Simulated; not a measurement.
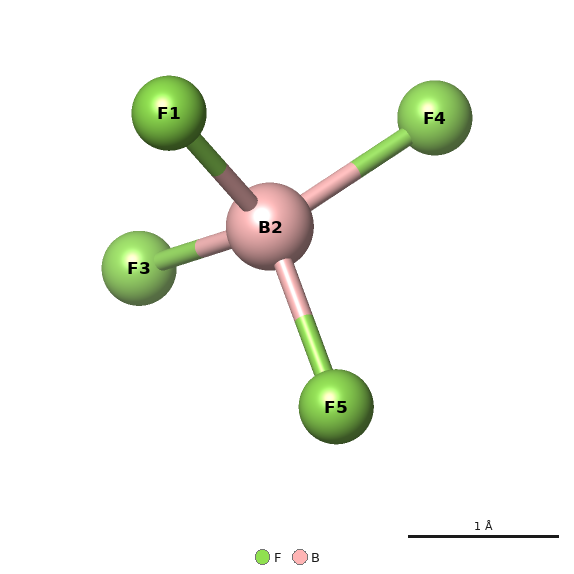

Numbered structure. Charge −1, singlet. Computed geometry: PBE0-D4/def2-TZVPD optimisation. No frequency run is at hand to confirm it as a minimum.

Estimate the angles F1–B2–F3.

| angle | degrees |
| --- | --- |
| F1–B2–F3 | 109.5 |

Run time: the PBE0-D4/def2-TZVPD run behind this (5 atoms in its input) took 21 s of wall time on 2 threads of Arm Neoverse V2. The host was shared, and the program was a development build.
